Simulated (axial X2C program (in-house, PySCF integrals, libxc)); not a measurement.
# Relativistic diatomic calculation for BhO⁺

- system: BhO⁺. The reference is closed-shell BhO⁺; the roots are vertical excitation energies. The distance is the PBE0 minimum at charge 1.
- method: EOM-EE-CCSD, two-component X2C with atomic mean-field Coulomb and Gaunt terms, Bh dyall-acv3z, O dyall-av3z (cores contracted) (axial X2C program (in-house, PySCF integrals, libxc))

The input:
```
{"zs": [107, 8], "q": 1, "bas": ["dyall-acv3z", "dyall-av3z"], "r0": 1.85, "eom": "ee", "thr": -2.0, "nmax": 88}
```

The line is the task of a batch: nuclear charges, charge, bases, a first guess of the distance and further settings. This report covers the levels named above. The log is that of the reference distance 1.669 Å.

Hardware: 1 thread of Arm Neoverse N1, 16 GiB of memory available, shared host.

The run was one of a batch that the task file lists, launched with:
```bash
python <driver script> task.json out
```

Output:
```
two-component X2C + atomic mean field  HF
basis functions 284  fitting functions 1276  grid points 5073
iter        total energy     max residual
   1     -41772.860541504     3.09e+00
   2     -41772.915512753     2.09e-02
   3     -41772.918413104     1.33e-01
   4     -41772.919187065     2.41e-02
   5     -41772.919277288     9.30e-03
   6     -41772.919311977     1.08e-02
   7     -41772.919327819     1.96e-03
   8     -41772.919332197     1.64e-03
   9     -41772.919332910     6.87e-04
  10     -41772.919333198     6.82e-05
  11     -41772.919333391     3.83e-04
  12     -41772.919333430     1.79e-04
  13     -41772.919333444     1.44e-05
  14     -41772.919333446     3.69e-05
  15     -41772.919333447     1.44e-05
  16     -41772.919333447     9.32e-07
converged
one-electron -56773.00799454  Coulomb 15431.92375362  exact exchange -650.48491655  xc functional 0.00000000  nuclear repulsion 271.40544790  atomic mean-field constant -52.75562387
correlated 12  virtual 356  natural virtual 88  E(MP2) -0.451175634  MP2 remainder -0.067631493
iter   CCSD correlation   residual
   1     -0.333842231   3.04e-01
   2     -0.361846029   2.09e-01
   3     -0.368739192   5.86e-02
   4     -0.370241219   2.93e-02
   5     -0.370650694   1.50e-02
   6     -0.370801960   9.78e-03
   7     -0.370760671   6.18e-03
   8     -0.370865066   3.44e-03
   9     -0.370953104   1.92e-03
  10     -0.370898311   9.52e-04
  11     -0.370933511   4.67e-04
  12     -0.370927079   2.21e-04
  13     -0.370926565   1.51e-04
  14     -0.370924830   1.02e-04
  15     -0.370923697   6.30e-05
  16     -0.370923901   3.57e-05
  17     -0.370924278   1.96e-05
  18     -0.370923954   1.18e-05
  19     -0.370923978   8.51e-06
  20     -0.370923767   5.76e-06
  21     -0.370923766   3.13e-06
(T) -0.022395863712484258  T1 0.0481  D1 0.0786  max T2 0.103
EOM-EE-CCSD roots
2*Omega      energy/Eh   energy/eV  one-particle weight
    0       0.06260477      1.7036      0.924
    0       0.06733018      1.8321      0.918
    0       0.12421226      3.3800      0.911
    0       0.12779459      3.4775      0.902
    0       0.15532350      4.2266      0.038
    2       0.04018358      1.0935      0.970
    2       0.06784594      1.8462      0.926
    2       0.09688652      2.6364      0.902
    2       0.12490426      3.3988      0.010
    4       0.07021787      1.9107      0.957
    4       0.09080151      2.4708      0.885
    4       0.12207467      3.3218      0.725
    6       0.07057433      1.9204      0.968
```

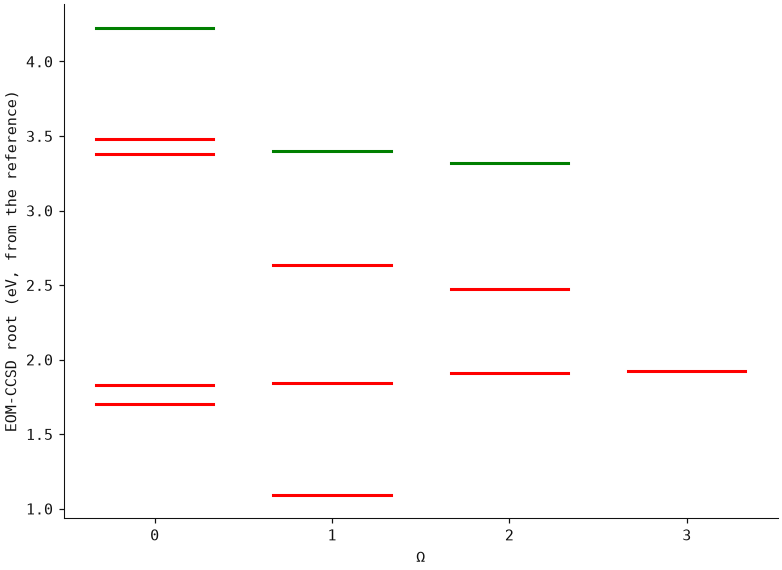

Figure 1. EOM-CCSD roots by Ω at 1.67 Å; roots whose one-particle weight is under 0.8 have the second colour. The lowest has Ω = 1 and lies at 1.093 eV, with one-particle weight 0.97. 3 of the 13 roots are less well described at this level.

Key numbers:

- outcome: converged
- HF energy of the reference BhO⁺: −41772.91933 hartree
- MP2 energy of the reference BhO⁺: −41773.37051 hartree
- CCSD energy of the reference BhO⁺ (with the MP2 share of the virtual spinors left out of the coupled-cluster step): −41773.35789 hartree
- CCSD(T) energy of the reference BhO⁺: −41773.38028 hartree
- T1 diagnostic (spinor form; for a closed shell √2 times the usual value): 0.048
- wall time: 73 s
- peak memory: 0.83 GiB
